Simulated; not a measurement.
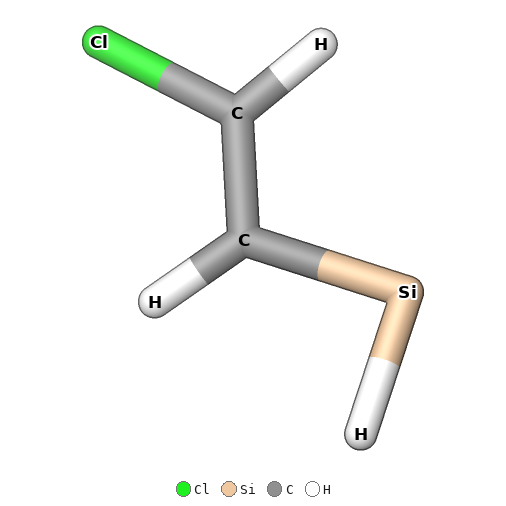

Computed geometry: PBE-D4/def2-SVP optimisation. No frequency run is at hand to confirm it as a minimum. Properties computed with RKS PBE-D4/def2-SVP.

### Give the dispersion correction at this level.

−16.3 kJ/mol.

### What is the dipole moment?

0.94 D.

Run time: the run behind this (7 atoms in its input) took 21 s of wall time on 2 threads of AMD EPYC 7B13. The host was shared, so the time is rough. The program was a development build.
